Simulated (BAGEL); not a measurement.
**RI-MP2/cc-pVDZ (density fitting with qzvpp-jkfit) run of C2F3N (cyanotrifluoromethane)**

Aim: the energy change on altering one bond length of C2F3N (cyanotrifluoromethane) at RI-MP2/cc-pVDZ (density fitting with qzvpp-jkfit), from 2 runs. 

The calculation is run with BAGEL 1.2.2.

3 further runs of the same task are left out: 2 that didn't finish, 1 set aside as unsound or not needed.

## 1. The system as given

C2F3N has 6 atoms, charge 0, and is taken as a singlet. As SMILES, `N#CC(F)(F)F`. Geometry: relaxed at PBE0-D4/def2-TZVP.

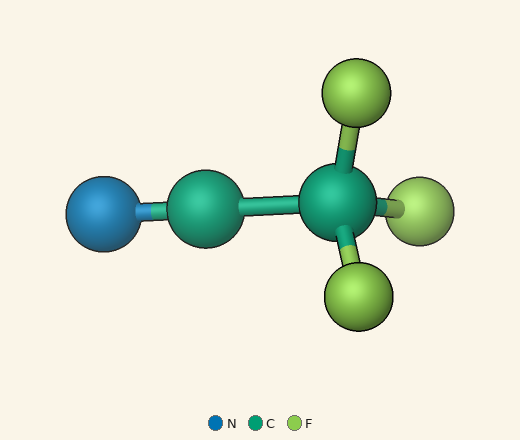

The structure, seen from a chosen angle (nitrogen blue, carbon teal, fluorine green).

## 2. A single-point energy at RI-MP2/cc-pVDZ (density fitting with qzvpp-jkfit)

File input.json:

```json
{ "bagel" : [

{
  "title" : "molecule",
  "basis" : "cc-pvdz.json",
  "df_basis" : "qzvpp-jkfit",
  "angstrom" : true,
  "geometry" : [
    { "atom" : "N", "xyz" : [       1.022100,      -1.705100,       0.893500 ] },
    { "atom" : "C", "xyz" : [       0.486200,      -0.810600,       0.417800 ] },
    { "atom" : "C", "xyz" : [      -0.206400,       0.345600,      -0.197200 ] },
    { "atom" : "F", "xyz" : [      -1.316000,      -0.055800,      -0.802300 ] },
    { "atom" : "F", "xyz" : [       0.581500,       0.927000,      -1.091500 ] },
    { "atom" : "F", "xyz" : [      -0.525200,       1.234800,       0.733600 ] }
  ]
},

{
  "title" : "hf"
},

{
  "title" : "mp2",
  "ncore" : 6
}

]}
```

The basis set cc-pVDZ is read from a file made from the Basis Set Exchange's data (not shown).

Command:

```
$ BAGEL_NUM_THREADS=1 BAGEL input.json > input.out
```

The program printed:

```text
* using 1 threads per process

  ===============================================================
  ===============================================================

  *** Geometry ***

  { "atom" : "N", "xyz" : [      1.931489,     -3.222172,      1.688470 ] },
  { "atom" : "C", "xyz" : [      0.918785,     -1.531812,      0.789528 ] },
  { "atom" : "C", "xyz" : [     -0.390039,      0.653089,     -0.372654 ] },
  { "atom" : "F", "xyz" : [     -2.486880,     -0.105447,     -1.516127 ] },
  { "atom" : "F", "xyz" : [      1.098876,      1.751776,     -2.062636 ] },
  { "atom" : "F", "xyz" : [     -0.992484,      2.333434,      1.386303 ] },

  Number of auxiliary basis functions:      458

  Since a DF basis is specified, we compute 2- and 3-index integrals:
    o Being stored without compression. Storage requirement is 0.026 GB

  Number of basis functions:       84
  Number of electrons      :       46

    * METHOD: MOLECULE                             0.22

  *** RHF ***

  === Nuclear Repulsion ===
   232.2706488272

      * DIIS with orbital gradients will be used.

  === RHF iteration (cc-pvdz.json) ===
      0       -428.12968521          0.02456282           0.07
      1       -428.26519782          0.02269836           0.06
      2       -428.49882476          0.00204390           0.06
      3       -428.50177905          0.00112391           0.06
      4       -428.50275521          0.00016340           0.06
      5       -428.50279065          0.00005004           0.06
      6       -428.50279388          0.00001621           0.06
      7       -428.50279417          0.00000181           0.06
      8       -428.50279418          0.00000069           0.06
      9       -428.50279418          0.00000029           0.06
     10       -428.50279418          0.00000007           0.06
     11       -428.50279418          0.00000002           0.06
     12       -428.50279418          0.00000001           0.06
    * SCF iteration converged.

    * Permanent dipole moment:
           (    0.223531,    -0.373036,     0.198529) a.u.

    * METHOD: HF                                   0.90

  *** RHF ***

  === Nuclear Repulsion ===
   232.2706488272

      * DIIS with orbital gradients will be used.

  === RHF iteration (cc-pvdz.json) ===
      0       -428.50279418          0.00000000           0.06
    * SCF iteration converged.

    * Permanent dipole moment:
           (    0.223530,    -0.373036,     0.198529) a.u.

  === DF-MP2 calculation ===

    * freezing 6 orbitals
    * 3-index integral transformation done
    * assembly done

      MP2 correlation energy:   -0.9589554027      0.05

      MP2 total energy:       -429.4617495793

    * METHOD: MP2                                  0.19

  ===============================================================
```

It took 1.4 s on 1 thread of Arm Neoverse V1, shared host; peak memory 0.11 GiB.

## 3. The distorted shape, same level

File input.json:

```json
{ "bagel": [

{
  "title": "molecule",
  "basis": "cc-pvdz.json",
  "df_basis": "qzvpp-jkfit",
  "angstrom": true,
  "geometry": [
    { "atom": "N", "xyz": [       0.391786,      -2.170216,       1.608934 ] },
    { "atom": "C", "xyz": [      -0.144114,      -1.275716,       1.133234 ] },
    { "atom": "C", "xyz": [      -0.836714,      -0.119516,       0.518234 ] },
    { "atom": "F", "xyz": [      -1.946314,      -0.520916,      -0.086866 ] },
    { "atom": "F", "xyz": [       0.581500,       0.927000,      -1.091500 ] },
    { "atom": "F", "xyz": [      -1.155514,       0.769684,       1.449034 ] }
  ]
},

{ "title": "hf" },

{ "title": "mp2", "ncore": 6 }

]}
```

The basis set cc-pVDZ is read from a file made from the Basis Set Exchange's data (not shown).

Command:

```
$ BAGEL_NUM_THREADS=1 BAGEL input.json > input.out
```

The program printed:

```text
* using 1 threads per process

  ===============================================================
  ===============================================================

  *** Geometry ***

  { "atom" : "N", "xyz" : [      0.740368,     -4.101114,      3.040445 ] },
  { "atom" : "C", "xyz" : [     -0.272336,     -2.410754,      2.141502 ] },
  { "atom" : "C", "xyz" : [     -1.581160,     -0.225853,      0.979320 ] },
  { "atom" : "F", "xyz" : [     -3.678000,     -0.984389,     -0.164153 ] },
  { "atom" : "F", "xyz" : [      1.098876,      1.751776,     -2.062636 ] },
  { "atom" : "F", "xyz" : [     -2.183605,      1.454492,      2.738277 ] },

  Number of auxiliary basis functions:      458

  Since a DF basis is specified, we compute 2- and 3-index integrals:
    o Being stored without compression. Storage requirement is 0.026 GB

  Number of basis functions:       84
  Number of electrons      :       46

    * METHOD: MOLECULE                             0.21

  *** RHF ***

  === Nuclear Repulsion ===
   205.3271894413

      * DIIS with orbital gradients will be used.

  === RHF iteration (cc-pvdz.json) ===
      0       -427.68715544          0.02827555           0.06
      1       -427.10107200          0.04097528           0.06
      2       -428.24308253          0.00532353           0.06
      3       -428.26904231          0.00208803           0.06
      4       -428.27420685          0.00059929           0.06
      5       -428.27472868          0.00024762           0.06
      6       -428.27481820          0.00011238           0.06
      7       -428.27483971          0.00005414           0.06
      8       -428.27484335          0.00003019           0.06
      9       -428.27484522          0.00001386           0.06
[... 12 lines of this table left out ...]
     22       -428.27484630          0.00000003           0.06
     23       -428.27484630          0.00000002           0.06
     24       -428.27484630          0.00000002           0.06
     25       -428.27484630          0.00000001           0.06
    * SCF iteration converged.

    * Permanent dipole moment:
           (    1.102299,     0.504143,    -0.991112) a.u.

    * METHOD: HF                                   1.65

  *** RHF ***

  === Nuclear Repulsion ===
   205.3271894413

      * DIIS with orbital gradients will be used.

  === RHF iteration (cc-pvdz.json) ===
      0       -428.27484630          0.00000001           0.06
    * SCF iteration converged.

    * Permanent dipole moment:
           (    1.102298,     0.504143,    -0.991112) a.u.

  === DF-MP2 calculation ===

    * freezing 6 orbitals
    * 3-index integral transformation done
    * assembly done

      MP2 correlation energy:   -1.0169953119      0.05

      MP2 total energy:       -429.2918416107

    * METHOD: MP2                                  0.18

  ===============================================================
```

Run time: 2.2 s. Hardware: 1 thread of Arm Neoverse V1, shared host; peak memory 0.11 GiB.

## 4. Summary of results

At RI-MP2/cc-pVDZ (density fitting with qzvpp-jkfit), 6 core orbitals frozen:

| quantity | value |
| --- | --- |
| first shape: total energy | -429.46175 Eh |
| first shape: correlation energy (6 core orbitals frozen) | -959.0 mEh |
| distorted shape: total energy | -429.29184 Eh |
| distorted shape: correlation energy (6 core orbitals frozen) | -1017.0 mEh |
| energy change with the C3–F5 bond stretched from 1.326 to 2.387 Å | 4.623 eV |

What this shows: One bond (distorted shape) is far stretched, which a spin-restricted single reference describes badly; perturbation theory on it can break down and give far too much correlation. With the C3–F5 bond stretched from 1.326 to 2.387 Å the energy rises by 4.62 eV (107 kcal/mol). The first shape isn't relaxed at this level, so the change isn't measured from a minimum. A restricted reference can't describe the breaking bond well at this length.
